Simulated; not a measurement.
# Metal on semiconductor: Si/CeO2/CoSi2, part 2 of 4

Wanted: barrier heights, local density of states and T(E) for Si/CeO2/CoSi2. The semiconductor is Si diamond(111), undoped, with its far face capped by hydrogen, and the metal is CoSi2 fluorite(111), with CeO2 fluorite(111) between them (whole trilayers). After relaxation the nearest pair at the metal is Si–O at 1.70 Å, along the normal. The common net has a side of 3.868 Å, which strains the semiconductor by +0.0 %, the layer between by +0.2 % and the metal by +2.1 %, against typed lattice constants near PBE's. The first steps treat the bulk crystals alone.

PBE DFT, plane waves, PAW files (the session's first sound run).

So far. Step 2 (Layer spacing of the electrode, 6 atoms, electrode Si …): Little changed from the start: no atom moved by 0.005 Å and no cell edge by 0.1 %.

## (4) Relaxation

System of this step: Si/CeO2/CoSi2. The cell holds 21 atoms: 9 Si, 6 O, 3 Ce, 2 Co and 1 H. Cell: a = 3.868 Å, b = 3.868 Å, c = 38.429 Å, α = 90.0°, β = 90.0°, γ = 120.0°. Vacuum lies along c.

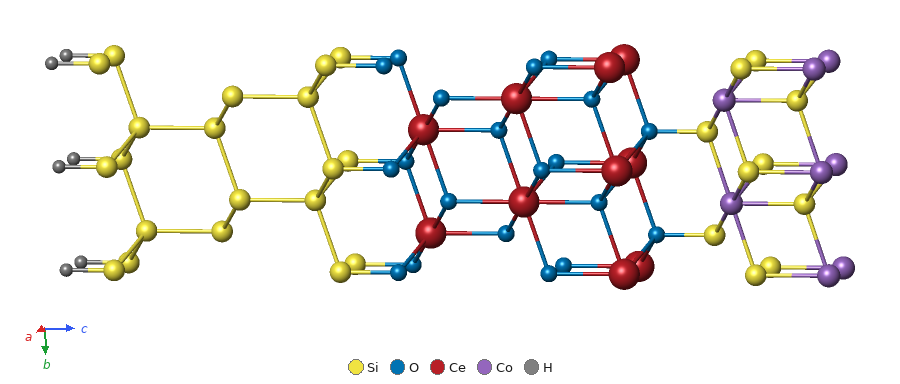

The cell of this step (silicon yellow, oxygen blue, cerium red, cobalt purple, hydrogen grey). 1×2×1 cells are drawn. Some periodic images of atoms are drawn too.

The bonds at the contact set its dipole, and with it the barrier heights, so the interface is relaxed first in a short slab. The dipole correction removes the field between the unlike outer faces.

Contents of input.yaml:

```yaml
crystal:
  lattice:
    - [3.868, 0.0, 0.0]
    - [-1.934, 3.3497862618, 0.0]
    - [0.0, 0.0, 38.4287110522]
  atoms:
    - { symbol: Si, position: [0.0, 0.0, 0.2081776823] }
    - { symbol: Si, position: [0.33333333, 0.66666667, 0.2287224386] }
    - { symbol: Si, position: [0.33333333, 0.66666667, 0.2903567074] }
    - { symbol: Si, position: [0.66666667, 0.33333333, 0.3109014637] }
    - { symbol: Si, position: [0.66666667, 0.33333333, 0.3725357325] }
    - { symbol: Si, position: [0.0, 0.0, 0.3930804888] }
    - { symbol: O, position: [0.0, 0.0, 0.4404409115] }
    - { symbol: Ce, position: [0.33333333, 0.66666667, 0.4609218161] }
    - { symbol: O, position: [0.66666667, 0.33333333, 0.4814027207] }
    - { symbol: O, position: [0.33333333, 0.66666667, 0.5223645298] }
    - { symbol: Ce, position: [0.66666667, 0.33333333, 0.5428454344] }
    - { symbol: O, position: [0.0, 0.0, 0.563326339] }
    - { symbol: O, position: [0.66666667, 0.33333333, 0.6042881481] }
    - { symbol: Ce, position: [0.0, 0.0, 0.6247690527] }
    - { symbol: O, position: [0.33333333, 0.66666667, 0.6452499573] }
    - { symbol: Si, position: [0.33333333, 0.66666667, 0.69261038] }
    - { symbol: Co, position: [0.66666667, 0.33333333, 0.7124527675] }
    - { symbol: Si, position: [0.0, 0.0, 0.7322951551] }
    - { symbol: Si, position: [0.66666667, 0.33333333, 0.7719799302] }
    - { symbol: Co, position: [0.0, 0.0, 0.7918223177] }
    - { symbol: H, position: [0.0, 0.0, 0.1691443669] }
kpoints:
  mp_grid: { grid: [8, 8, 1] }
scf:
  occupations: { method: fermi_dirac, width: 0.1 }
  max_iter: 150
hamiltonian:
  xc: pbe
efield:
  axis: 3
  dipole_correction: true
relax:
  f_tol: 0.04
  max_steps: 60
output:
  forces: true
```

Launch:

```bash
$ dft run input.yaml --threads 8 --pin off --max-ram 24576MiB --backend cpu --events-out ev --progress --plain --runs-dir out
```

Numbers of over 12 decimals in the logs are rounded to 6 here.

The log of the run:

```text
band count auto-derived: 99 (N_el = 143.0; filled up to band 72; 93 by the electrons, moments and atoms)
[...]
Crystal: 21 atoms, lattice volume = 497.920 Å³
Basis set: ecut = 420 eV, 9801 PW (Γ), exchange–correlation on 54×54×540 points (8 copies of the dense FFT grid, shifted against one another)
Bands: 99, of which v1, the nominal top of the filled ones, is band 72 counted from 1 (71 counted from 0)
Symmetry: 6 space group operations
[...]
k-points: 10 of 64 (time reversal used)
[...]
SCF iter   1: F=—  HF=-39137.329128 eV  |F-HF|=—  |Δ(HF+E_count)|=         —  Δρ=1.83e-2  dr2=5.81e0  ethr=1.77e-3  p=-0.059 e·Å  D=-2.16e-2 V/Å  ΔV_dip=0.83 eV  dr2_dipole=2.28e-2  V_vac-E_F(+/−)=4.23/3.40 eV  ⟨swp⟩=8.5  Hψ=4818  notcnv=0
efield: sawtooth ramp at fractional position 0.9305 (placed from the atoms, in the widest stretch of the axis that holds none; the zero of the levels goes with the place), width 0.1000; the density the first Hamiltonian is built on has a dipole p = -0.059 e·Å; the dipole correction subtracts the counter field D = -2.16e-2 V/Å, which shifts the + side's vacuum level by +0.83 eV against the − side's; the planar-averaged density in the ramp window peaks in size at 1.0e-4 e/Å³
[...]
SCF iter   2: F=—  HF=-39137.307389 eV  |F-HF|=—  |Δ(HF+E_count)|=   2.17e-2  Δρ=7.67e-3  dr2=5.84e-1  ethr=1.77e-3  p=0.012 e·Å  D=4.25e-3 V/Å  ΔV_dip=-0.16 eV  dr2_dipole=1.43e-5  V_vac-E_F(+/−)=4.19/4.35 eV  ⟨swp⟩=3.4  Hψ=1456  notcnv=0
[...]
SCF iter   9: F=-39137.275799 eV  HF=-39137.275809 eV  |F-HF|=1.01e-5  |Δ(HF+E_count)|=   6.82e-6  Δρ=4.53e-5  dr2=1.44e-5  ethr=2.80e-8  p=-0.034 e·Å  D=-1.25e-2 V/Å  ΔV_dip=0.48 eV  dr2_dipole=1.30e-8  V_vac-E_F(+/−)=4.17/3.69 eV  ⟨swp⟩=3.6  Hψ=3881  notcnv=0
WARN: efield: at this solve's end the planar-averaged density reaches 1.22e-5 e/Å³ inside the ramp window [0.9045, 0.0565] (bound 1e-5 e/Å³), and -4.73e-6 e/Å³ on another of its planes; by the running means of the window's planes the mean density over a ramp is at most 1.19e-5 e/Å³, which is held to the bound (the quickstart, § The vacuum guard, A window that rings); the window's nearer edge stands 4.33 Å from this s [...]
SCF 1 converged in 9 iterations: F = -39137.275799 eV  dr2 = 1.44e-5
[...]
relax step   1: F+E_penalty+E_count = -39137.27579936 eV  Δ(F+E_penalty+E_count) = +0.000e0 eV  max|allowed force component| = 3.108e0 eV/Å  Δτ_max = 0.0000 Å  (9 SCF iters, dr2 threshold 4.00e-5 eV, accepted)
[...]
SCF iter   1: F=—  HF=-39138.128992 eV  |F-HF|=—  |Δ(HF+E_count)|=         —  Δρ=1.90e-2  dr2=2.72e0  ethr=1.90e-3  p=-0.034 e·Å  D=-1.25e-2 V/Å  ΔV_dip=0.48 eV  dr2_dipole=2.32e-2  V_vac-E_F(+/−)=4.12/3.64 eV  ⟨swp⟩=1.0  Hψ=4242  notcnv=0
efield: sawtooth ramp at fractional position 0.9305 (handed on by an earlier solve), width 0.1000; the density the first Hamiltonian is built on has a dipole p = -0.034 e·Å; the dipole correction subtracts the counter field D = -1.25e-2 V/Å, which shifts the + side's vacuum level by +0.48 eV against the − side's; the planar-averaged density in the ramp window peaks in size at 1.0e-5 e/Å³
[...]
SCF iter   2: F=—  HF=-39138.014652 eV  |F-HF|=—  |Δ(HF+E_count)|=   1.14e-1  Δρ=1.08e-2  dr2=9.77e-1  ethr=1.90e-3  p=-0.031 e·Å  D=-1.13e-2 V/Å  ΔV_dip=0.43 eV  dr2_dipole=1.11e-1  V_vac-E_F(+/−)=4.24/3.80 eV  ⟨swp⟩=2.7  Hψ=1944  notcnv=0
[...]
SCF iter   9: F=-39137.945907 eV  HF=-39137.945902 eV  |F-HF|=5.25e-6  |Δ(HF+E_count)|=   5.28e-5  Δρ=3.65e-5  dr2=9.20e-6  ethr=6.99e-8  p=-0.024 e·Å  D=-8.86e-3 V/Å  ΔV_dip=0.34 eV  dr2_dipole=2.98e-6  V_vac-E_F(+/−)=4.29/3.95 eV  ⟨swp⟩=3.2  Hψ=3680  notcnv=0
[...]
SCF 2 converged in 9 iterations: F = -39137.945907 eV  dr2 = 9.20e-6
relax step   2: F+E_penalty+E_count = -39137.94590702 eV  Δ(F+E_penalty+E_count) = -6.701e-1 eV  max|allowed force component| = 1.704e0 eV/Å  Δτ_max = 0.1944 Å  (9 SCF iters, dr2 threshold 1.00e-4 eV, accepted)
[...]
SCF iter   8: F=-39138.243346 eV  HF=-39138.243418 eV  |F-HF|=7.22e-5  |Δ(HF+E_count)|=   3.59e-5  Δρ=7.68e-5  dr2=7.27e-5  ethr=6.99e-8  p=-0.025 e·Å  D=-9.16e-3 V/Å  ΔV_dip=0.35 eV  dr2_dipole=3.04e-5  V_vac-E_F(+/−)=4.42/4.07 eV  ⟨swp⟩=3.6  Hψ=3869  notcnv=0
SCF 3 converged in 8 iterations: F = -39138.243346 eV  dr2 = 7.27e-5
relax step   3: F+E_penalty+E_count = -39138.24334618 eV  Δ(F+E_penalty+E_count) = -2.974e-1 eV  max|allowed force component| = 6.161e-1 eV/Å  Δτ_max = 0.1939 Å  (8 SCF iters, dr2 threshold 1.00e-4 eV, accepted)
[...]
relax step   4: F+E_penalty+E_count = -39138.33638384 eV  Δ(F+E_penalty+E_count) = -9.304e-2 eV  max|allowed force component| = 3.228e-1 eV/Å  Δτ_max = 0.1246 Å  (8 SCF iters, dr2 threshold 4.96e-5 eV, accepted)
[...]
relax step   5: F+E_penalty+E_count = -39138.35488992 eV  Δ(F+E_penalty+E_count) = -1.851e-2 eV  max|allowed force component| = 2.100e-1 eV/Å  Δτ_max = 0.1017 Å  (8 SCF iters, dr2 threshold 1.36e-5 eV, accepted)
[...]
relax step   6: F+E_penalty+E_count = -39138.36071306 eV  Δ(F+E_penalty+E_count) = -5.823e-3 eV  max|allowed force component| = 6.403e-2 eV/Å  Δτ_max = 0.0477 Å  (7 SCF iters, dr2 threshold 1.21e-5 eV, accepted)
SCF iter   1: F=—  HF=-39138.361085 eV  |F-HF|=—  |Δ(HF+E_count)|=         —  Δρ=4.58e-4  dr2=2.34e-3  ethr=5.98e-5  p=-0.049 e·Å  D=-1.78e-2 V/Å  ΔV_dip=0.68 eV  dr2_dipole=5.13e-5  V_vac-E_F(+/−)=4.61/3.93 eV  ⟨swp⟩=1.6  Hψ=1309  notcnv=0
[...]
SCF iter   7: F=-39138.361106 eV  HF=-39138.361106 eV  |F-HF|=3.77e-7  |Δ(HF+E_count)|=   9.10e-7  Δρ=2.87e-6  dr2=4.89e-8  ethr=6.99e-11  p=-0.049 e·Å  D=-1.77e-2 V/Å  ΔV_dip=0.68 eV  dr2_dipole=5.49e-9  V_vac-E_F(+/−)=4.61/3.93 eV  ⟨swp⟩=4.0  Hψ=4343  notcnv=0
[...]
SCF 7 converged in 7 iterations: F = -39138.361106 eV  dr2 = 4.89e-8
relax step   7: F+E_penalty+E_count = -39138.36110621 eV  Δ(F+E_penalty+E_count) = -3.932e-4 eV  max|allowed force component| = 7.096e-3 eV/Å  Δτ_max = 0.0050 Å  (7 SCF iters, accepted)
SCF converged after 7 iterations
Free energy (F): -39138.361106 eV
[...]
Internal energy: -39137.707062 eV  (E = F + TS)
E sigma→0 (E₀):  -39138.034084 eV
Entropy (-TS):   -0.654045 eV (-31.145 meV/atom)
Fermi energy:    5.149607 eV
Dipole field:    D = -0.017788 V/Å  (p = -0.048946 e·Å, saw-weighted, corrected)
Work function:   Φ+ = 4.6129 eV   Φ− = 3.9296 eV
Levels:          The Fermi level and band energies are counted from a zero that moves with the ramp; work functions are not
Vacuum region:   at the solve's end the planar-averaged density reaches 1.25e-5 e/Å³ inside the ramp window [0.9045, 0.0565] (bound 1e-5 e/Å³), and -3.36e-6 e/Å³ on another of its planes
[...]
--- Forces (eV/Å), atoms counted from 1 ---
  atom   1  Si     0.00000000    -0.00000000     0.00009856
  atom   2  Si     0.00000000     0.00000000    -0.00041692
  atom   3  Si     0.00000000    -0.00000000    -0.00021224
  atom   4  Si     0.00000000     0.00000000     0.00078802
  atom   5  Si     0.00000000    -0.00000000    -0.00088619
  atom   6  Si     0.00000000     0.00000000    -0.00103053
  atom   7  O      0.00000000    -0.00000000     0.00213189
  atom   8  Ce     0.00000000    -0.00000000    -0.00282631
  atom   9  O      0.00000000     0.00000000     0.00232847
  atom  10  O     -0.00000000    -0.00000000     0.00023117
  atom  11  Ce     0.00000000     0.00000000     0.00102679
  atom  12  O      0.00000000     0.00000000    -0.00163504
  atom  13  O      0.00000000    -0.00000000    -0.00042890
  atom  14  Ce    -0.00000000     0.00000000    -0.00233566
  atom  15  O      0.00000000     0.00000000     0.00320481
  atom  16  Si     0.00000000     0.00000000    -0.00710240
  atom  17  Co     0.00000000    -0.00000000     0.00202952
  atom  18  Si     0.00000000     0.00000000     0.00361323
  atom  19  Si     0.00000000    -0.00000000     0.00051912
  atom  20  Co     0.00000000    -0.00000000     0.00017394
  atom  21  H      0.00000000     0.00000000     0.00060289
  max |Σ_I F_I| component: 1.26e-4 eV/Å
--- Relaxed structure (7 steps of the walk, 7 accepted, 0 SCFs on fresh bases) ---
  F+E_penalty+E_count = -39138.36110621 eV   max|allowed force component| = 7.096e-3 eV/Å
  atoms:
    - { symbol: Si, position: [2.232565293140256e-17, -3.1720657842740273e-17, 0.203047] }
    - { symbol: Si, position: [0.333333, 0.666667, 0.222761] }
    - { symbol: Si, position: [0.333333, 0.666667, 0.284259] }
    - { symbol: Si, position: [0.666667, 0.333333, 0.304452] }
    - { symbol: Si, position: [0.666667, 0.333333, 0.366011] }
    - { symbol: Si, position: [2.140166411283541e-17, -3.1720657842740273e-17, 0.386694] }
    - { symbol: O, position: [1.8830217321080933e-17, -3.172065784274027e-17, 0.430557] }
    - { symbol: Ce, position: [0.333333, 0.666667, 0.464355] }
    - { symbol: O, position: [0.666667, 0.333333, 0.479520] }
    - { symbol: O, position: [0.333333, 0.666667, 0.522866] }
    - { symbol: Ce, position: [0.666667, 0.333333, 0.545800] }
    - { symbol: O, position: [2.9105375627367964e-17, -3.1720657842740273e-17, 0.567416] }
    - { symbol: O, position: [0.666667, 0.333333, 0.609771] }
    - { symbol: Ce, position: [2.766768092905888e-17, -3.1720657842740273e-17, 0.626903] }
    - { symbol: O, position: [0.333333, 0.666667, 0.656504] }
    - { symbol: Si, position: [0.333333, 0.666667, 0.700859] }
    - { symbol: Co, position: [0.666667, 0.333333, 0.719313] }
    - { symbol: Si, position: [2.7420362085216794e-17, -3.172065784274026e-17, 0.734093] }
    - { symbol: Si, position: [0.666667, 0.333333, 0.779144] }
    - { symbol: Co, position: [2.5842882484351357e-17, -3.172065784274026e-17, 0.791475] }
    - { symbol: H, position: [2.2234448536135482e-17, -3.1720657842740273e-17, 0.163890] }
```

Elapsed: 52 s, on 8 threads of Arm Neoverse V2, shared host; peak memory 2.2 GiB; 6.6 min of CPU time.

This run has no spin polarisation although its electron count is odd.

Relaxation path:

| step | energy less that of the first step (eV) | largest force component (eV/Å) |
| --- | --- | --- |
| 1 | 0.0000 | 3.1075 |
| 2 | -0.6701 | 1.7043 |
| 3 | -0.9675 | 0.6161 |
| 4 | -1.0606 | 0.3228 |
| 5 | -1.0791 | 0.2100 |
| 6 | -1.0849 | 0.0640 |
| 7 | -1.0853 | 0.0071 |

Forces are held to the 6 operations that the run works with; a distortion that breaks them can't arise in this run.

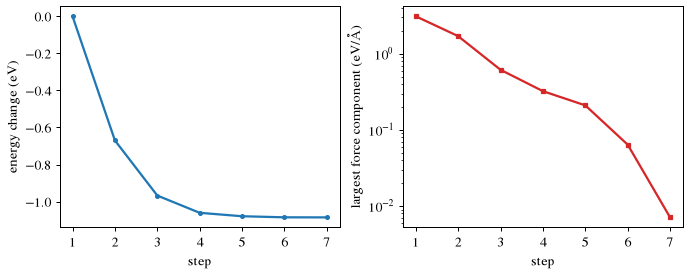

Energy and largest force along the relaxation.

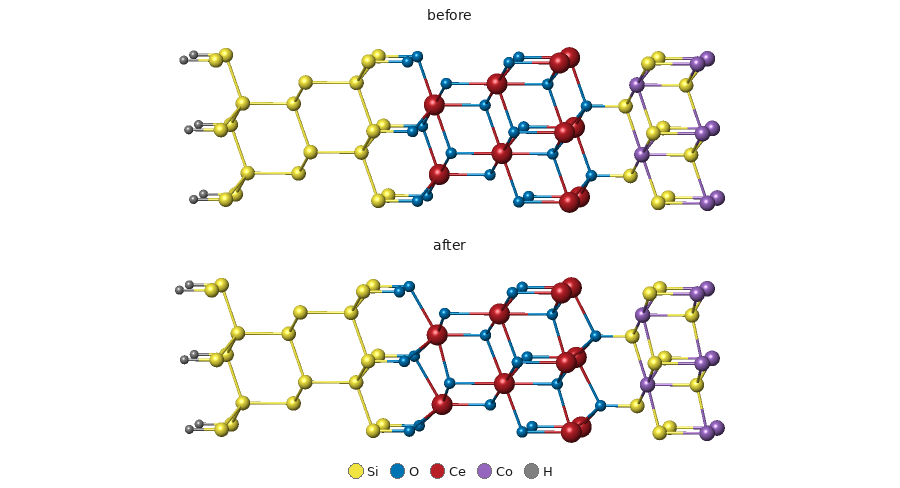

Before and after, at one scale.

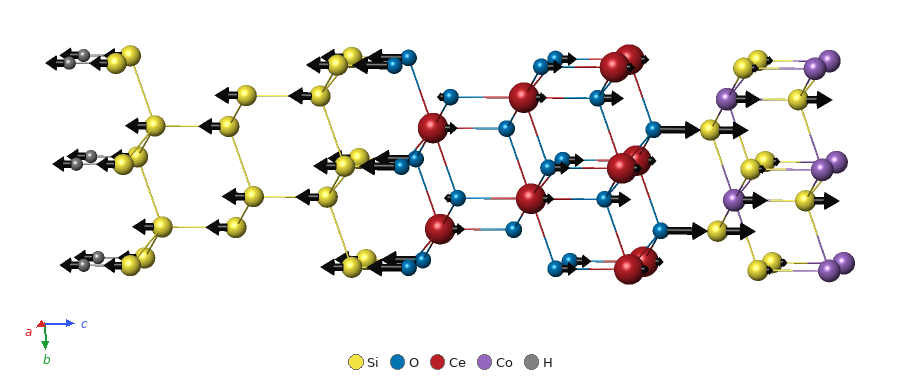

Displacements in the relaxation, exaggerated; the longest in the cell stands for 0.43 Å. 1×2×1 cells are drawn. Some periodic images of atoms are drawn too.

The atoms that moved most (Å):

| atom | dx | dy | dz | length |
| --- | --- | --- | --- | --- |
| O15 | 0.000 | 0.000 | 0.432 | 0.432 |
| O7 | 0.000 | 0.000 | -0.380 | 0.380 |
| Si16 | 0.000 | 0.000 | 0.317 | 0.317 |
| Si19 | 0.000 | 0.000 | 0.275 | 0.275 |
| Co17 | 0.000 | 0.000 | 0.264 | 0.264 |
| Si5 | 0.000 | 0.000 | -0.251 | 0.251 |
| Si4 | 0.000 | 0.000 | -0.248 | 0.248 |
| Si6 | 0.000 | 0.000 | -0.245 | 0.245 |

The relaxed structure:

```cif
data_structure
_symmetry_space_group_name_H-M 'P 1'
_symmetry_Int_Tables_number 1
_cell_length_a 3.8680
_cell_length_b 3.8680
_cell_length_c 38.4287
_cell_angle_alpha 90.000
_cell_angle_beta 90.000
_cell_angle_gamma 120.000
_cell_volume 497.92
loop_
_atom_site_label
_atom_site_type_symbol
_atom_site_fract_x
_atom_site_fract_y
_atom_site_fract_z
_atom_site_occupancy
Si1 Si 0.00000 0.00000 0.20305 1
Si2 Si 0.33333 0.66667 0.22276 1
Si3 Si 0.33333 0.66667 0.28426 1
Si4 Si 0.66667 0.33333 0.30445 1
Si5 Si 0.66667 0.33333 0.36601 1
Si6 Si 0.00000 0.00000 0.38669 1
O7 O 0.00000 0.00000 0.43056 1
Ce8 Ce 0.33333 0.66667 0.46435 1
O9 O 0.66667 0.33333 0.47952 1
O10 O 0.33333 0.66667 0.52287 1
Ce11 Ce 0.66667 0.33333 0.54580 1
O12 O 0.00000 0.00000 0.56742 1
O13 O 0.66667 0.33333 0.60977 1
Ce14 Ce 0.00000 0.00000 0.62690 1
O15 O 0.33333 0.66667 0.65650 1
Si16 Si 0.33333 0.66667 0.70086 1
Co17 Co 0.66667 0.33333 0.71931 1
Si18 Si 0.00000 0.00000 0.73409 1
Si19 Si 0.66667 0.33333 0.77914 1
Co20 Co 0.00000 0.00000 0.79148 1
H21 H 0.00000 0.00000 0.16389 1
```

This step gave:

```yaml
free_energy: -39138.3611 eV
fermi_energy: 5.150 eV
```

The largest force component on a free atom ends at 0.0071 eV/Å. At one or more of this run's solves the program warned of density in the dipole ramp over its bound, where dipole, forces and levels can be off.

(Part 2 of 4 ends here.)

[Logs are printed without paths, hosts, clocks, repeated set-up lines and the standing remarks that a program may print on its own settings, such as how far it seeks lower states.]

[Hosts, paths, dates, database ids (printed as entryN), source tags and the programs' standing remarks are cut or masked in the printed files.]
